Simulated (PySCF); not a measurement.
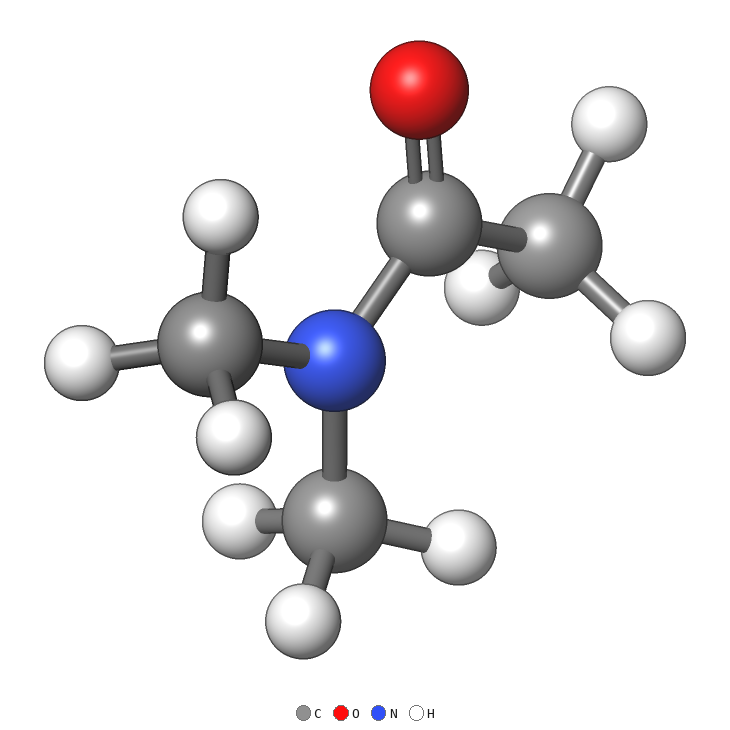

A ball-and-stick model of a molecule.

Computed geometry: GFN2-xTB optimisation. No frequency run is at hand to confirm it as a minimum.

What does the picture show?

The molecule is C₄H₉NO. Its SMILES string is `CC(=O)N(C)C`. It has no ring. Among its groups: amide. The point group is C1. Coordination: 3 C tetrahedral; 1 C trigonal planar; 1 N trigonal planar.

More results for the same structure follow; atom numbers are the same in all pictures, views and colours differ.

Geometry

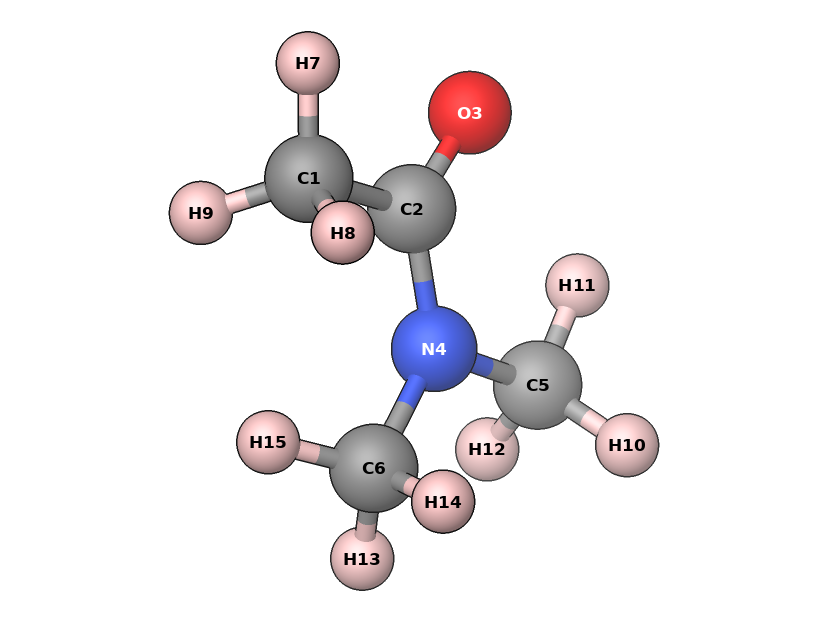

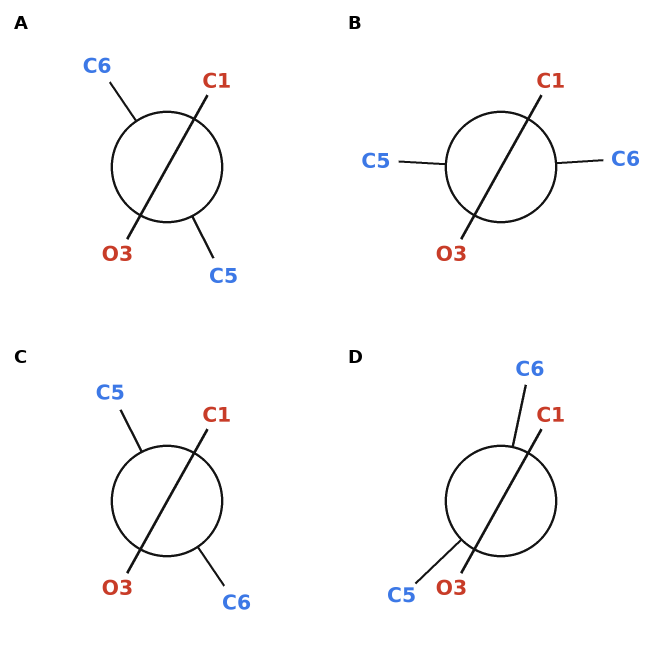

Distant atoms are faded towards the background colour. Bonds that would overlap in a projection are set slightly apart. No frequency run is at hand to confirm it as a minimum.

Question: Which Newman projection shows the view along C2–N4, with C2 in front?

Answer: D. The torsion angle O3–C2–N4–C5 is 4°, synperiplanar (eclipsed).

Charges

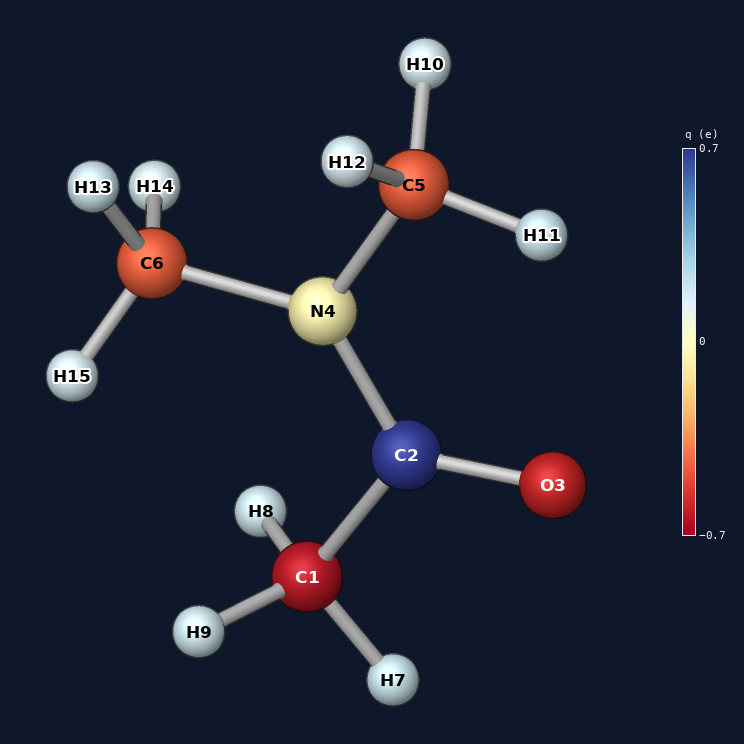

Atoms are coloured by their ESP-fitted charges. No frequency run is at hand to confirm it as a minimum. Method: PBE0/pcSseg-1, gas phase (PySCF 2.14.0).

List the ESP-fitted charges.

```tsv
atom	value (e)
C1	−0.62
C2	0.68
O3	−0.59
N4	−0.04
C5	−0.45
C6	−0.45
H7	0.18
H8	0.17
H9	0.17
H10	0.16
H11	0.18
H12	0.15
H13	0.17
H14	0.15
H15	0.15
```

Electronic properties

No frequency run is at hand to confirm it as a minimum. Properties computed with PBE0/pcSseg-1, gas phase (PySCF 2.14.0).

Predict the main results.

- dipole moment: 3.99 D
- HOMO energy (Kohn–Sham orbital): −6.85 eV
- LUMO energy (Kohn–Sham orbital): 0.99 eV
- HOMO–LUMO gap: 7.84 eV

Bond orders

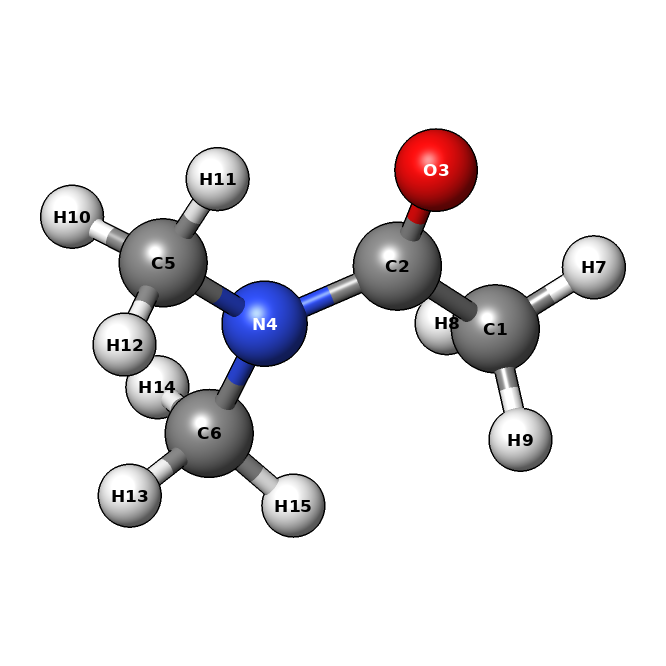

Every bond is drawn as one stick. No frequency run is at hand to confirm it as a minimum. Computed with PBE0/pcSseg-1 (PySCF 2.14.0).

List the Mayer bond orders of C1–C2, C1–H7, C1–H8, C1–H9, C2–O3, C2–N4, N4–C5, N4–C6, C5–H10, C5–H11, C5–H12, C6–H13, C6–H14, C6–H15.

| bond | Mayer order | length (Å) |
| --- | --- | --- |
| C1–C2 | 1.01 | 1.514 |
| C1–H7 | 0.96 | 1.086 |
| C1–H8 | 0.95 | 1.087 |
| C1–H9 | 0.94 | 1.088 |
| C2–O3 | 1.90 | 1.216 |
| C2–N4 | 1.12 | 1.356 |
| N4–C5 | 0.94 | 1.445 |
| N4–C6 | 0.94 | 1.441 |
| C5–H10 | 0.97 | 1.093 |
| C5–H11 | 0.95 | 1.088 |
| C5–H12 | 0.96 | 1.092 |
| C6–H13 | 0.96 | 1.091 |
| C6–H14 | 0.96 | 1.096 |
| C6–H15 | 0.96 | 1.087 |

Quadrupole coupling

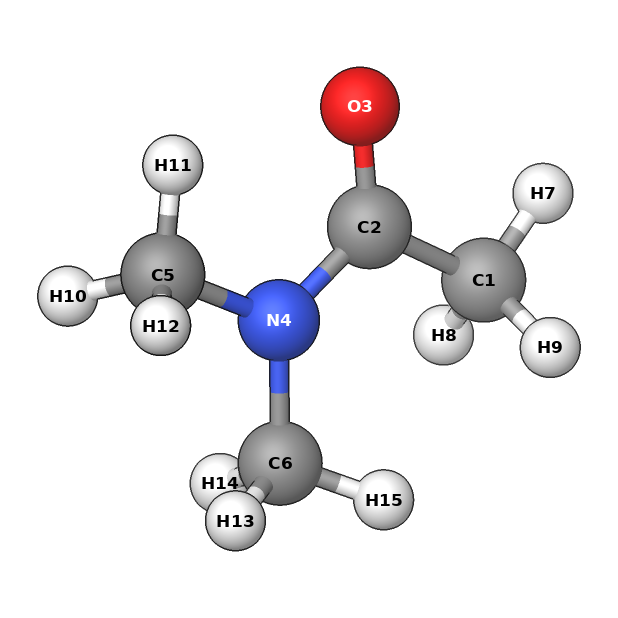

No frequency run is at hand to confirm it as a minimum. Electric field gradients from the ground-state density, PBE0/pcSseg-1 (PySCF 2.14.0), non-relativistic apart from any core potentials.

Give the largest field-gradient component, the quadrupole coupling constant and the asymmetry for 17O at O3 (Q = −25.6 mb), 14N at N4 (Q = 20.44 mb), 2H at H7 (Q = 2.86 mb), 2H at H8 (Q = 2.86 mb).

| atom | V_zz (a.u.) | e²qQ/h (MHz) | η |
| --- | --- | --- | --- |
| O3 | −1.620 | 9.74 | 0.06 |
| N4 | −1.064 | −5.11 | 0.10 |
| H7 | 0.313 | 0.210 | 0.01 |
| H8 | 0.315 | 0.211 | 0.03 |

Run time: the PBE0/pcSseg-1 NMR shielding run behind this (15 atoms in its input) took 12 s of wall time on one thread (processor not recorded).
